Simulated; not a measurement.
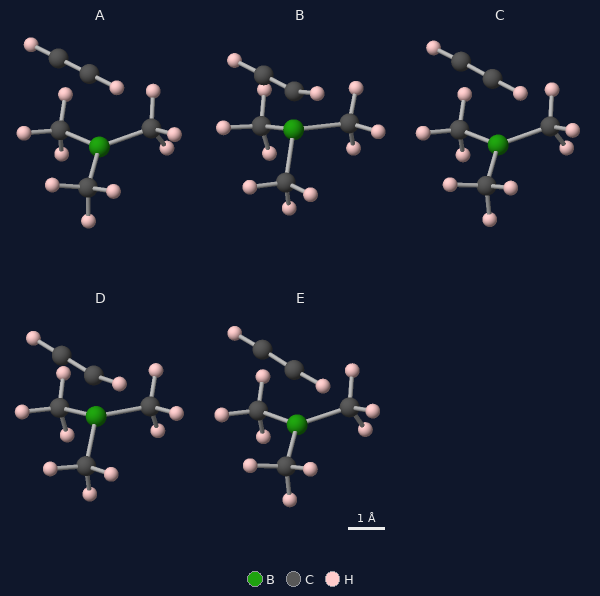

5 geometries from one relaxation of C5H11B (started from a transition state, displaced along its imaginary mode), in shuffled order. A ball-and-stick model, seen from a free direction.

All numbers below come from RKS PBE0-D4/def2-TZVP. Settings: force threshold 0.005 eV/Å; at most 200 steps.

Order the frames from highest to lowest energy.

B, D, E, C, A. They are steps 0, 2, 5, 7, 15, at +24.6 kcal/mol, +9.41 kcal/mol, +3.55 kcal/mol, +0.46 kcal/mol relative to the last. After 15 geometry steps the energy has fallen by 24.6 kcal/mol. Largest force component: 4.6 eV/Å at the start, 0.0029 eV/Å at the end. The atom that moves furthest after the best rigid fit is a C atom (0.70 Å). By element the largest moves are C 0.70 Å, B 0.68 Å, H 0.66 Å. Among the contacts that change: B–C 1.883 → 3.218 Å, B–C 1.961 → 3.269 Å, B–C 1.664 → 1.571 Å, C–H 1.133 → 1.065 Å. Among the angles between lasting bonds that change: C–C–H 155.2° → 179.8°, C–B–C 108.4° → 119.3°, C–B–C 110.6° → 120.8°.

The PBE0-D4/def2-TZVP run behind this (17 atoms in its input) took 21 s of wall time on one NVIDIA H100 GPU, with 4 threads of AMD EPYC 7R13. Command: `dft run in.yaml --threads 4 --pin off --events-out ev --progress --plain --max-ram 46080MiB --backend cuda --devices 0, --max-vram 37GiB`. The host and GPU were shared, and the program was a development build.
